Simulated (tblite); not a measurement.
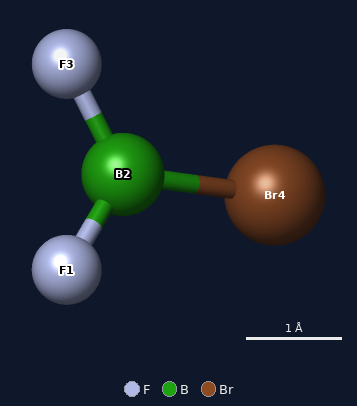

**Figure 1.** The starting structure (ball-and-stick view, seen at a tilt; atoms are numbered from 1 in the order of the input).

Run report: BBrF2, molecular dynamics

BBrF2, SMILES FB(F)Br, computed with IPEA1-xTB, R-SCC (tblite 0.8.0).

The geometry comes from this level: GFN2-xTB.

**The input (job.py)**
```python
"""IPEA1-xTB molecular dynamics with ASE"""
import json
import numpy as np
from ase import Atom, Atoms
from tblite.ase import TBLite
from ase.units import Hartree
from ase.units import Debye
from ase import units
from ase.md.velocitydistribution import MaxwellBoltzmannDistribution, Stationary, ZeroRotation
from ase.md.verlet import VelocityVerlet

atoms = Atoms([
    Atom("F", (-0.218540, -1.352020, -0.108660)),
    Atom("B", (-0.107960, -0.053410, -0.016000)),
    Atom("F", (-1.202630, 0.648570, -0.142590)),
    Atom("Br", (1.529140, 0.756860, 0.267250)),
])
start = atoms.get_positions()

atoms.calc = TBLite(method="IPEA1-xTB", verbosity=0)
MaxwellBoltzmannDistribution(atoms, temperature_K=300, rng=np.random.default_rng(216))
Stationary(atoms)
ZeroRotation(atoms)
dyn = VelocityVerlet(atoms, timestep=2.0 * units.fs, trajectory="md.traj", logfile="-", loginterval=2)
dyn.run(30)
print(f"E: {atoms.get_potential_energy() / Hartree:.6f} Eh")
print(f"Dipole: {np.linalg.norm(atoms.get_dipole_moment()) / Debye:.4f} D")
for a, q in zip(atoms, atoms.get_charges()):
    print(f"{a.symbol}{a.index + 1} {q:+.4f}")
print("Final positions (angstrom):")
for a in atoms:
    print(f"{a.symbol:<2} {a.x:12.6f} {a.y:12.6f} {a.z:12.6f}")
json.dump(dict(energy=atoms.get_potential_energy(), forces=atoms.get_forces().tolist(), dipole=atoms.get_dipole_moment().tolist(), charges=atoms.get_charges().tolist(),
               symbols=atoms.get_chemical_symbols(), start=start.tolist(), final=atoms.positions.tolist()), open("results.json", "w"))
```

Hardware: 1 thread of Arm Neoverse V1, 24 GiB of memory available, shared host.

Run as:
```bash
python job.py
```

**The program's output**
```
Time[ps]      Etot[eV]     Epot[eV]     Ekin[eV]    T[K]
0.0000        -446.3599    -446.5956       0.2357   455.8
0.0040        -446.3570    -446.5323       0.1753   339.0
0.0080        -446.3588    -446.5132       0.1544   298.6
0.0120        -446.3587    -446.4658       0.1071   207.1
0.0160        -446.3559    -446.3928       0.0369    71.3
0.0200        -446.3579    -446.4254       0.0675   130.6
0.0240        -446.3576    -446.4764       0.1189   229.9
0.0280        -446.3573    -446.5544       0.1971   381.3
0.0320        -446.3609    -446.6435       0.2825   546.4
0.0360        -446.3577    -446.5884       0.2307   446.1
0.0400        -446.3580    -446.5181       0.1601   309.6
0.0440        -446.3584    -446.4462       0.0878   169.8
0.0480        -446.3554    -446.3635       0.0081    15.7
0.0520        -446.3577    -446.4098       0.0521   100.7
0.0560        -446.3582    -446.4829       0.1247   241.3
0.0600        -446.3575    -446.5526       0.1952   377.5
E: -16.410507 Eh
Dipole: 0.5514 D
F1 -0.1328
B2 +0.2315
F3 -0.0948
Br4 -0.0039
Final positions (angstrom):
F     -0.240058    -1.372356    -0.132491
B     -0.159873    -0.051185     0.067521
F     -1.215026     0.634757    -0.165429
Br     1.544227     0.764678     0.267047
```

**Trajectory as extended XYZ (Å, eV, eV/Å), 16 frames, from step=0 to step=30**
```
4
Properties=species:S:1:pos:R:3:forces:R:3 step=0 time_fs=0.0 energy=-446.59561 temperature=455.8
F    -0.2185   -1.3520   -0.1087    0.1244  -0.3767   0.0101
B    -0.1080   -0.0534   -0.0160   -1.6963  -0.8415  -0.3285
F    -1.2026    0.6486   -0.1426   -0.2246   0.3293  -0.0021
Br    1.5291    0.7569    0.2672    1.7965   0.8889   0.3204
4
Properties=species:S:1:pos:R:3:forces:R:3 step=2 time_fs=4.0 energy=-446.53229 temperature=339.0
F    -0.2157   -1.3357   -0.0936   -0.0488  -2.5336  -0.2713
B    -0.0947   -0.0725   -0.0809   -1.9452   1.7291   0.3238
F    -1.2049    0.6489   -0.1293    0.3349  -0.0239  -0.2261
Br    1.5272    0.7555    0.2693    1.6590   0.8285   0.1736
4
Properties=species:S:1:pos:R:3:forces:R:3 step=4 time_fs=8.0 energy=-446.51324 temperature=298.6
F    -0.2132   -1.3385   -0.0806   -0.1077  -2.1983  -0.4044
B    -0.1079   -0.0696   -0.1413   -0.6276   1.5463   1.0165
F    -1.2049    0.6494   -0.1179   -0.1627   0.1968  -0.4827
Br    1.5284    0.7556    0.2717    0.8979   0.4553  -0.1294
4
Properties=species:S:1:pos:R:3:forces:R:3 step=6 time_fs=12.0 energy=-446.46578 temperature=207.1
F    -0.2115   -1.3581   -0.0711   -0.0752   0.1689  -0.6726
B    -0.1296   -0.0470   -0.1871    1.0178  -1.0187   1.6724
F    -1.2066    0.6517   -0.1103   -1.1453   0.7073  -0.5852
Br    1.5313    0.7567    0.2738    0.2026   0.1426  -0.4146
4
Properties=species:S:1:pos:R:3:forces:R:3 step=8 time_fs=16.0 energy=-446.39281 temperature=71.3
F    -0.2105   -1.3769   -0.0669   -0.1060   1.5395  -0.8566
B    -0.1382   -0.0372   -0.2092    1.1980  -1.9487   2.0658
F    -1.2169    0.6593   -0.1074   -0.8962   0.4402  -0.6396
Br    1.5347    0.7581    0.2751   -0.1957  -0.0310  -0.5697
4
Properties=species:S:1:pos:R:3:forces:R:3 step=10 time_fs=20.0 energy=-446.42539 temperature=130.6
F    -0.2103   -1.3840   -0.0696   -0.1463   1.4319  -0.7934
B    -0.1313   -0.0533   -0.2023   -0.1129  -0.7282   2.0690
F    -1.2338    0.6700   -0.1097    0.5863  -0.5919  -0.7017
Br    1.5377    0.7594    0.2753   -0.3271  -0.1118  -0.5739
4
Properties=species:S:1:pos:R:3:forces:R:3 step=12 time_fs=24.0 energy=-446.47645 temperature=229.9
F    -0.2113   -1.3801   -0.0786   -0.2306   0.1927  -0.5464
B    -0.1253   -0.0790   -0.1662   -0.9396   1.2681   1.5933
F    -1.2463    0.6761   -0.1177    1.5533  -1.2922  -0.5681
Br    1.5402    0.7604    0.2745   -0.3831  -0.1685  -0.4788
4
Properties=species:S:1:pos:R:3:forces:R:3 step=14 time_fs=28.0 energy=-446.55444 temperature=381.3
F    -0.2142   -1.3744   -0.0921   -0.2717  -0.7081  -0.3210
B    -0.1319   -0.0877   -0.1076   -0.7629   2.0906   0.8970
F    -1.2467    0.6721   -0.1301    1.4294  -1.2035  -0.2693
Br    1.5418    0.7612    0.2727   -0.3949  -0.1790  -0.3067
4
Properties=species:S:1:pos:R:3:forces:R:3 step=16 time_fs=32.0 energy=-446.64346 temperature=546.4
F    -0.2192   -1.3735   -0.1081   -0.1558   0.0859  -0.0537
B    -0.1486   -0.0691   -0.0362    0.2217   0.2866   0.1484
F    -1.2361    0.6588   -0.1448    0.2286  -0.2738  -0.0189
Br    1.5427    0.7617    0.2704   -0.2946  -0.0987  -0.0758
4
Properties=species:S:1:pos:R:3:forces:R:3 step=18 time_fs=36.0 energy=-446.58837 temperature=446.1
F    -0.2255   -1.3719   -0.1245    0.0105   1.0393   0.3654
B    -0.1620   -0.0468    0.0374    1.2419  -1.8752  -0.5708
F    -1.2237    0.6434   -0.1598   -1.1491   0.8131   0.0456
Br    1.5431    0.7619    0.2679   -0.1033   0.0227   0.1599
4
Properties=species:S:1:pos:R:3:forces:R:3 step=20 time_fs=40.0 energy=-446.51808 temperature=309.6
F    -0.2317   -1.3624   -0.1380    0.1673   0.8615   0.6944
B    -0.1595   -0.0490    0.1027    0.5010  -1.7567  -1.3786
F    -1.2197    0.6340   -0.1742   -0.7974   0.7679   0.3306
Br    1.5433    0.7622    0.2657    0.1291   0.1273   0.3537
4
Properties=species:S:1:pos:R:3:forces:R:3 step=22 time_fs=44.0 energy=-446.44624 temperature=169.8
F    -0.2365   -1.3465   -0.1460    0.2281  -0.4859   0.6854
B    -0.1502   -0.0745    0.1485   -0.7550   0.2555  -1.9988
F    -1.2217    0.6304   -0.1858    0.3678   0.1193   0.8453
Br    1.5437    0.7627    0.2642    0.1591   0.1111   0.4682
4
Properties=species:S:1:pos:R:3:forces:R:3 step=24 time_fs=48.0 energy=-446.36353 temperature=15.7
F    -0.2396   -1.3348   -0.1487    0.1755  -2.0152   0.4279
B    -0.1506   -0.0964    0.1664   -0.7971   2.1524  -1.9853
F    -1.2212    0.6281   -0.1908    0.7056  -0.0994   1.0548
Br    1.5443    0.7634    0.2635   -0.0840  -0.0378   0.5027
4
Properties=species:S:1:pos:R:3:forces:R:3 step=26 time_fs=52.0 energy=-446.40983 temperature=100.7
F    -0.2412   -1.3383   -0.1476    0.1723  -1.7035   0.4708
B    -0.1615   -0.0901    0.1560    0.1260   1.4976  -1.7371
F    -1.2155    0.6253   -0.1873   -0.0040   0.3465   0.7991
Br    1.5448    0.7641    0.2639   -0.2943  -0.1406   0.4672
4
Properties=species:S:1:pos:R:3:forces:R:3 step=28 time_fs=56.0 energy=-446.48295 temperature=241.3
F    -0.2414   -1.3550   -0.1426    0.1942  -0.0394   0.6585
B    -0.1701   -0.0643    0.1211    1.4255  -1.0024  -1.3035
F    -1.2103    0.6256   -0.1776   -1.3231   1.1609   0.2751
Br    1.5448    0.7645    0.2651   -0.2965  -0.1192   0.3700
4
Properties=species:S:1:pos:R:3:forces:R:3 step=30 time_fs=60.0 energy=-446.55264 temperature=377.5
F    -0.2401   -1.3724   -0.1325    0.1878   1.0005   0.5399
B    -0.1599   -0.0512    0.0675    1.1767  -2.0270  -0.8873
F    -1.2150    0.6348   -0.1654   -1.2998   1.0370   0.1074
Br    1.5442    0.7647    0.2671   -0.0646  -0.0105   0.2400
```

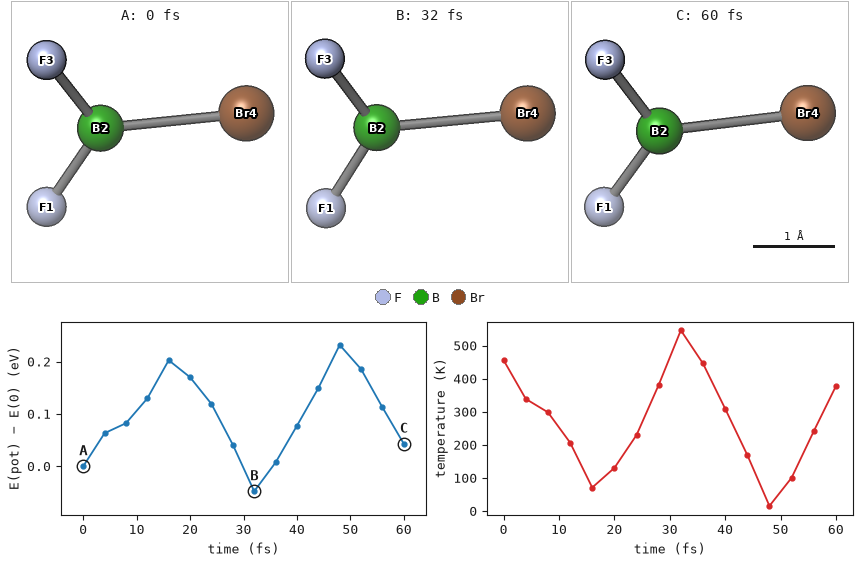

**Figure 2.** Frames of the molecular dynamics (ball-and-stick, seen at a tilt) above the curves, on which the letters mark them. The trajectory kept here has 16 frames over 60 fs. The temperature starts at 456 K, ranges from 16 to 546 K and averages 276 K over the second half. The potential energy ends 0.043 eV above its first value. After an unweighted best fit of the last frame on the first, the root-mean-square displacement is 0.05 Å, and B2 has moved furthest (0.08 Å).

**Key numbers**

```csv
quantity,value
outcome,finished
mean temperature over the second half,276 K
trajectory,"16 frames kept, 60 fs"
potential energy (last step),−16.410507 hartree
largest force (last step),2.506 eV/Å
dipole moment (last step),0.55 D
wall time,0.76 s
peak memory,0.11 GiB
```

Settings chosen away from the usual ones: time_step. These settings are looser than, or depart from, a standard set-up, so the numbers are not reference values for this system. So short a trajectory is not equilibrated.
